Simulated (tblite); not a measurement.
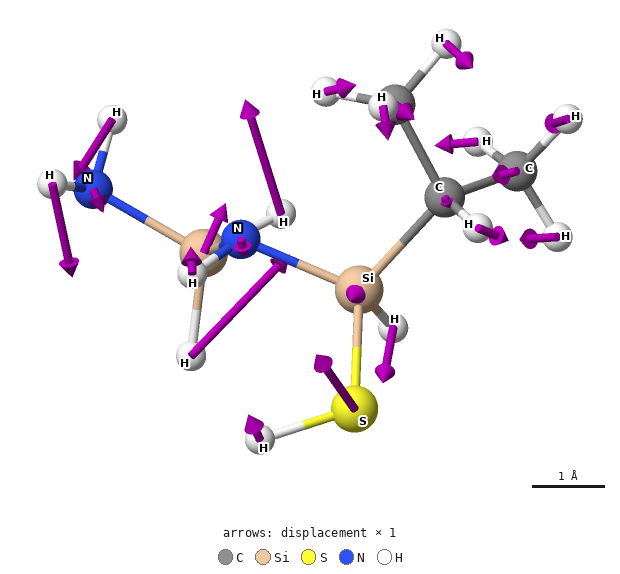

This is a relaxation of C3H14N2SSi2. The starting structure is drawn; purple arrows show the displacements, at their true length. The two geometries are superimposed by the best rigid fit.

Style: ball-and-stick. Shown at a tilt.

Method: tblite, GFN2-xTB geometry optimisation, gas phase. 

Question: Atoms of which element are displaced furthest, and by how much?

Answer: Hydrogen: up to 2.08 Å, against 1.33 Å for sulfur.

Question: What did the optimiser do to the structure, and how much energy did it gain?

Answer: An H atom moves most after the best rigid fit: 2.08 Å. Largest moves by element: H 2.08 Å, S 1.33 Å, Si 0.76 Å, C 0.53 Å, N 0.36 Å. Some distances before and after: H–S 1.409 → 1.322 Å, N–Si 1.795 → 1.721 Å, H–N 1.052 → 1.009 Å, C–Si 1.864 → 1.903 Å. Bond angles that change, for instance: Si–N–Si 107.1° → 128.8°, Si–S–H 112.5° → 95.7°, Si–N–H 106.5° → 118.3°. Groups turn about C–Si by about 45°, S–Si by about 45°, C–C by about 35°. Over 200 geometry steps the energy falls by 1.199 eV. The run took 7.4 s on 1 thread of Intel(R) Xeon(R) Processor @ 2.50GHz, with other jobs on the host.
